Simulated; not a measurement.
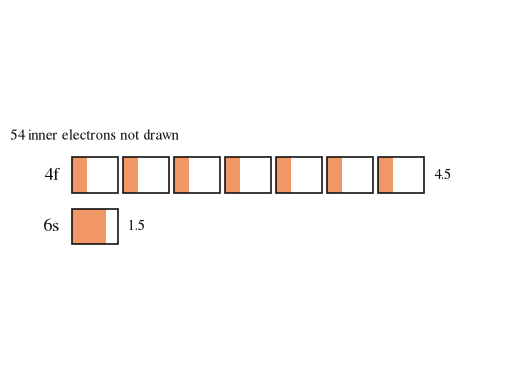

Fig. 1: The outer shells as the input fills them: a box for each of the 2l + 1 orbitals, shaded by the share of the shell that is filled, with the electron count at the right.

# Atomic calculation for Nd

- system: Nd, configuration [Xe] 4f4.5 6s1.5.
- method: Dirac Kohn-Sham, PBE, spin-unpolarised, spherical densities, point nucleus (a radial solver)

**What the run reported**

- outcome: not converged
- total energy: −9629.8230 hartree
- kinetic energy: 10387.1887 hartree
- electron–nucleus energy: −23539.7272 hartree
- Hartree energy: 3746.0359 hartree
- exchange–correlation energy: −223.320368 hartree
- SCF iterations: 170
- hardware: 1 CPU thread, shared host
- wall time: 1.4 s

**What went wrong**

The run did not meet its convergence test in 170 iterations, so its last values are not results.

**Input**
```
Z 60
configuration [Xe] 4f4.5 6s1.5
relativity Dirac
functional pbe,pbe
spin unpolarised
j_filling average
nucleus point
c 137.035999084
```

Energies in input and log are in hartree, lengths in bohr.

**Output**
```
1s1/2   1   2.0000       -1593.51205849
2s1/2   1   2.0000        -257.56524175
2p1/2   1   2.0000        -243.65369067
2p3/2   1   4.0000        -224.54057707
3s1/2   1   2.0000         -55.81905090
3p1/2   1   2.0000         -49.88201736
3p3/2   1   4.0000         -46.06619726
3d3/2   1   4.0000         -35.73515425
3d5/2   1   6.0000         -34.91032689
4s1/2   1   2.0000         -11.04332778
4p1/2   1   2.0000          -8.80377343
4p3/2   1   4.0000          -7.97754821
4d3/2   1   4.0000          -4.29998169
4d5/2   1   6.0000          -4.15420432
4f5/2   1   1.9286          -0.01908195
4f7/2   1   2.5714          -0.00518052
5s1/2   1   2.0000          -1.44613147
5p1/2   1   2.0000          -0.85673553
5p3/2   1   4.0000          -0.74861424
6s1/2   1   1.5000          -0.13061987
Etot -9629.82301447373
Ekin 10387.188684700113
Encl -23539.727183736904
Eh 3746.035852283255
Exc -223.32036772019427
err 0.08706164863760807
it 170
```
